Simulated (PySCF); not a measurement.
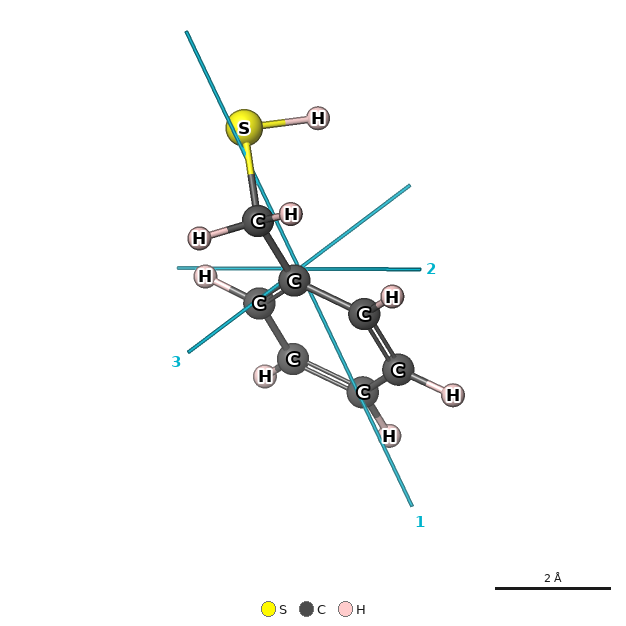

The three principal axes of inertia are drawn and numbered. Distant atoms are faded towards the background colour. The geometry was computed by an optimisation with PBE0-D3(BJ)/def2-SVP. No frequency run is at hand to confirm it as a minimum. Masses are those of the most abundant isotopes; constants are for the rigid equilibrium geometry.

Q: Which line is the a axis (least moment of inertia), which b and which c?

A: a is line 1, b is line 2, c is line 3; the moments are 118, 506, 579 u Å².

Q: Classify the rotor and give the rotational constants (MHz).

A: An asymmetric top (C1): A = 4268, B = 999, C = 873 MHz. Ray's parameter κ is −0.93, close to the prolate limit.

The PBE0-D3(BJ)/def2-SVP geometry optimisation behind this (16 atoms in its input) took 1.9 min of wall time on one thread (processor not recorded).
